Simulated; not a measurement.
# Co/BN/Ni, plane by plane

A film of BN between Co and Ni, with empty space beyond the electrodes. The atoms were relaxed with PBE.

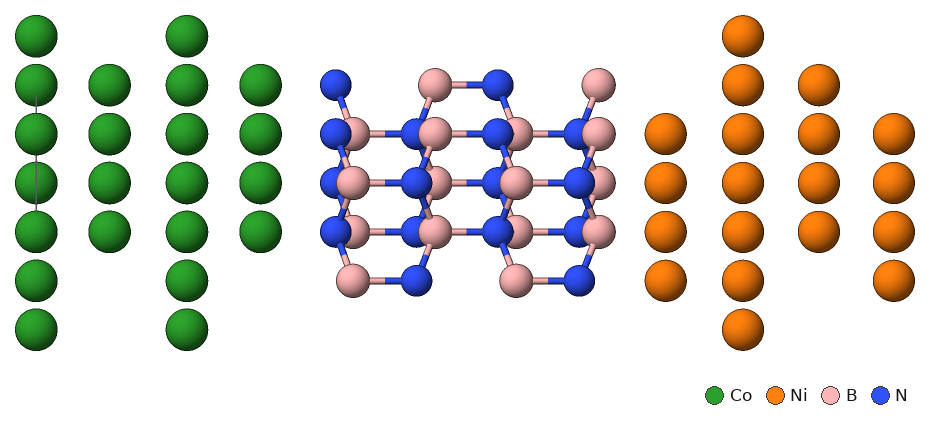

BN has the wurtzite structure here. Left to right the picture shows four planes of Co, eight planes that each hold B or N, and four planes of Ni. From its first to its last plane the BN film measures 6.88 Å. Next to it the electrodes' nearest planes stand 1.97 Å away on the left and 1.75 Å on the right. To share one net in the plane, the materials are stretched (+) or compressed (−) along the interface: Co by +2.8 % and Ni by +2.9 %.

```
plane  atoms  distance to the next (Å)
    1   1 Co                      1.92
    2   1 Co                      2.02
    3   1 Co                      1.93
    4   1 Co                      1.97
    5    1 N                      0.45
    6    1 B                      1.66
    7    1 N                      0.49
    8    1 B                      1.64
    9    1 N                      0.49
   10    1 B                      1.65
   11    1 N                      0.51
   12    1 B                      1.75
   13   1 Ni                      2.02
   14   1 Ni                      1.99
   15   1 Ni                      1.96
   16   1 Ni
```

The run (relaxation of atoms, PBE, spin-polarised, CoNiBN, 16 atoms, k-mesh 12×12×1, cutoff 420 eV) took 3.1 min on 4 threads of Arm Neoverse V2, shared host.
